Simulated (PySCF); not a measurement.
Input file:

```
{"job": {"kind": "nmr", "xc": "PBE0", "basis": "pcSseg-1"}, "charge": 0, "multiplicity": 1}
Si     2.133586     0.040562    -0.229339
C      0.267727    -0.006528    -0.115009
C     -0.554335     0.115255     0.974195
N     -1.834330     0.009013     0.512328
C     -1.741069    -0.171963    -0.829999
N     -0.508022    -0.185692    -1.231495
H      2.560607     1.147150    -1.086803
H      2.639607    -1.225261    -0.762310
H      2.640912     0.243996     1.133921
H     -0.329613     0.263843     2.010400
H     -2.676234     0.056452     1.062544
H     -2.597638    -0.287512    -1.464459
```

Command:

```sh
OMP_NUM_THREADS=1 python probes_run.py task.json out
```

Geometry: GFN2-xTB.

Theory: PBE0/pcSseg-1, SCF density, gas phase, non-relativistic in PySCF 2.14.0.

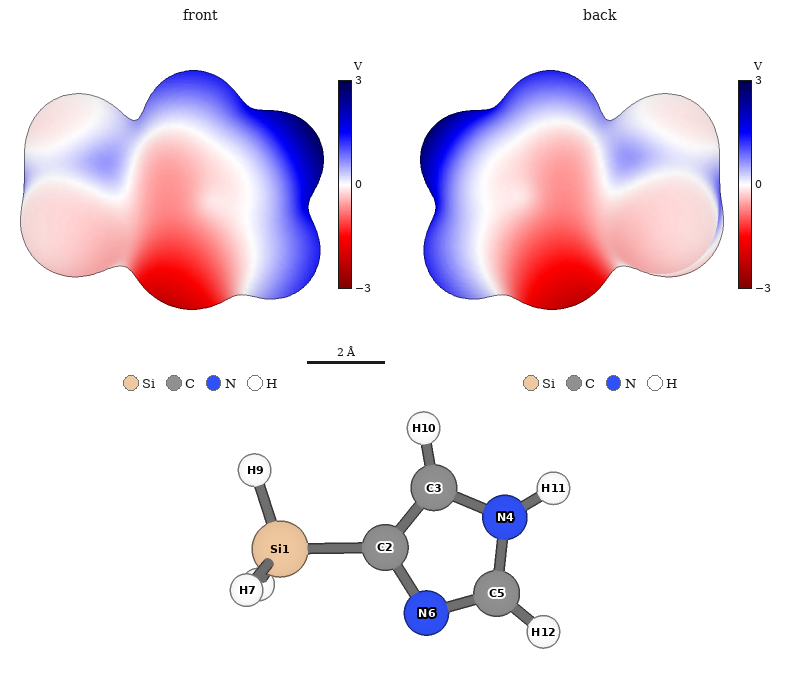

C3H6N2Si (SMILES [SiH3]c1c[nH]cn1). The electrostatic potential painted on the density surface at 0.002 e/bohr³, seen from the front and from behind; the colour scale runs from red (negative) to blue (positive). The bare structure is drawn below in the same view.

Q: Describe the electrostatic potential map.

A: The most negative region (about −2.1 V) lies over N6, the most positive (about +2.7 V) over H11. N6 is a likely acceptor of a hydrogen bond.

Q: How polar is the molecule by this calculation?

A: Its dipole moment is 4.14 D.

Run time: the PBE0/pcSseg-1 NMR shielding run behind this (12 atoms in its input) took 26 s on one thread of Intel Xeon at 2.7 GHz, with a peak memory of 0.67 GiB. The host was shared, so the time is rough.
